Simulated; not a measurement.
## Atomic calculation, with input and output: Ra⁷⁺

Ra⁷⁺ (Z = 88, 81 electrons) in the configuration [Xe] 4f14 5d10 6s2 6p1 (high spin). Computed at this level: scalar-relativistic Kohn-Sham, r2SCAN, spin-polarised, spherical densities, finite nucleus (the in-house radial solver).

### Results in brief

```
                       quantity                      value
                        outcome                  converged
                   total energy        −24955.0896 hartree
                 kinetic energy         28822.9544 hartree
        electron–nucleus energy        −62497.1516 hartree
                 Hartree energy          9153.2210 hartree
    exchange–correlation energy        −434.113493 hartree
radius at density 0.001 e/bohr³                  3.01 bohr
                 SCF iterations                         12
                       hardware  1 CPU thread, shared host
```

### The input
```
Z 88
configuration [Hg] 6p1
relativity scalar-relativistic
functional r2scan,r2scan
spin polarised
nucleus finite rms 5.7211 fm
c 137.035999084
```

Energies in input and log are in hartree, lengths in bohr (the nuclear radius in fm).

### Output
```
1s      1   1.0000       -3833.85167418
2s      1   1.0000        -708.31396007
2p      1   3.0000        -597.44931319
3s      1   1.0000        -178.45719114
3p      1   3.0000        -147.18897167
3d      1   5.0000        -118.06563086
4s      1   1.0000         -46.32888672
4p      1   3.0000         -36.05611443
4d      1   5.0000         -25.00924132
4f      1   7.0000         -13.09118558
5s      1   1.0000         -11.99033794
5p      1   3.0000          -8.91708208
5d      1   5.0000          -5.49314357
6s      1   1.0000          -3.99653544
6p      1   1.0000          -3.14678986
1s      2   1.0000       -3833.84905496
2s      2   1.0000        -708.31359139
2p      2   3.0000        -597.44789871
3s      2   1.0000        -178.45636640
3p      2   3.0000        -147.18784815
3d      2   5.0000        -118.06443978
4s      2   1.0000         -46.32663238
4p      2   3.0000         -36.05385436
4d      2   5.0000         -25.00665431
4f      2   7.0000         -13.08833151
5s      2   1.0000         -11.98372871
5p      2   3.0000          -8.91230633
5d      2   5.0000          -5.48456173
6s      2   1.0000          -3.93334681
6p      2   0.0000          -3.06670822
Etot -24955.089638731428
Ekin 28822.954406392157
Encl -62497.15157946796
Eh 9153.221026916275
Exc -434.11349257190085
err 3.860682558483629e-07
it 12
```

### Orbitals

```tsv
orbital	occupation	energy (eV)	⟨r⟩ (bohr)	outer maximum (bohr)
1s up	1	−104324.4	0.01457	0.00878
1s down	1	−104324.3	0.01457	0.00878
2s up	1	−19274.2	0.06119	0.0516
2s down	1	−19274.2	0.06119	0.0516
2p up	3	−16257.4	0.05640	0.0436
2p down	3	−16257.4	0.05640	0.0436
3s up	1	−4856.1	0.1577	0.146
3s down	1	−4856.0	0.1577	0.146
3p up	3	−4005.2	0.1610	0.147
3p down	3	−4005.2	0.1610	0.147
3d up	5	−3212.7	0.1463	0.121
3d down	5	−3212.7	0.1463	0.121
4s up	1	−1260.7	0.3437	0.326
4s down	1	−1260.6	0.3437	0.326
4p up	3	−981.137	0.3682	0.346
4p down	3	−981.075	0.3682	0.346
4d up	5	−680.536	0.3839	0.350
4d down	5	−680.466	0.3839	0.350
4f up	7	−356.229	0.3875	0.309
4f down	7	−356.152	0.3874	0.309
5s up	1	−326.274	0.7325	0.689
5s down	1	−326.094	0.7327	0.689
5p up	3	−242.646	0.8234	0.764
5p down	3	−242.516	0.8233	0.764
5d up	5	−149.476	0.9802	0.876
5d down	5	−149.243	0.9771	0.876
6s up	1	−108.751	1.559	1.47
6s down	1	−107.032	1.545	1.46
6p up	1	−85.629	1.792	1.69
6p down	0	−83.449	1.781	1.69
```

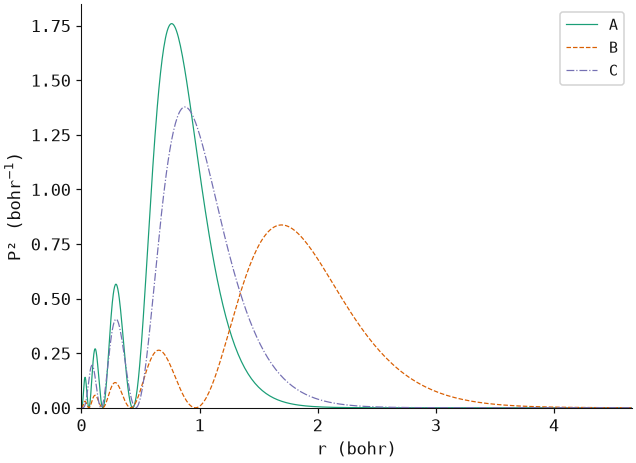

Figure 1. The radial probability densities P² of 5p up, 5d up and 6p up. A is 5p up; B is 6p up; C is 5d up. 5p up: outer maximum at 0.764 bohr, ⟨r⟩ = 0.823 bohr, 3 nodes, eigenvalue −242.6 eV; 5d up: outer maximum at 0.876 bohr, ⟨r⟩ = 0.980 bohr, 2 nodes, eigenvalue −149.5 eV; 6p up: outer maximum at 1.69 bohr, ⟨r⟩ = 1.79 bohr, 4 nodes, eigenvalue −85.6 eV. The innermost lobes are too small to be seen at this scale.

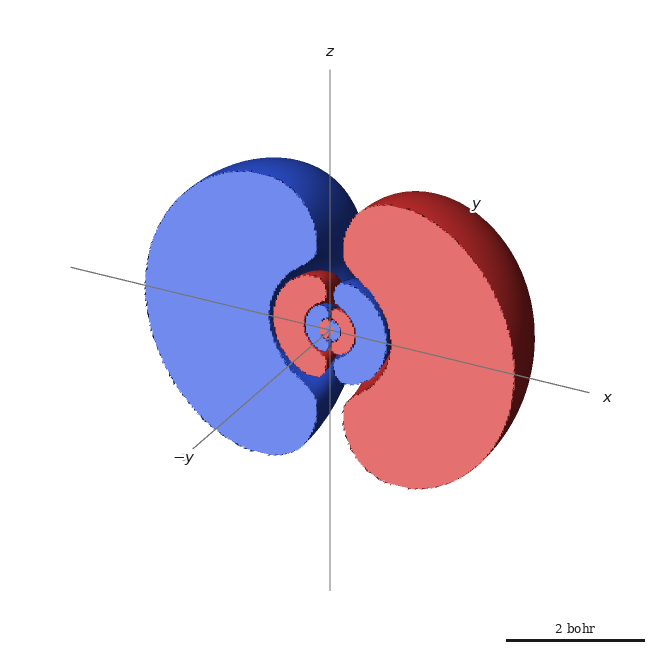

Figure 2. The 6p(x) orbital of up spin. The surface of constant |ψ| that holds about 95 % of the electron is drawn, red where ψ is positive and blue where it is negative, with the half in front of the xz plane cut away and the cut face painted. The radial function comes from the spherical calculation and is multiplied by a real spherical harmonic; the overall sign is chosen so that the largest lobe of P(r) is positive; at the scalar-relativistic level it is the large component. It has the nodal plane yz and 4 radial nodes, at r = 0.0631, 0.180, 0.418 and 0.965 bohr; only the outer 3 can be made out at this scale. The outermost maximum of P² lies at 1.69 bohr, ⟨r⟩ = 1.79 bohr, 90 % of the charge lies within 2.51 bohr, and the eigenvalue is −85.6 eV, with 1 electron in the shell for this spin.

The run behind this took 0.25 s of wall time on one thread (processor not recorded).
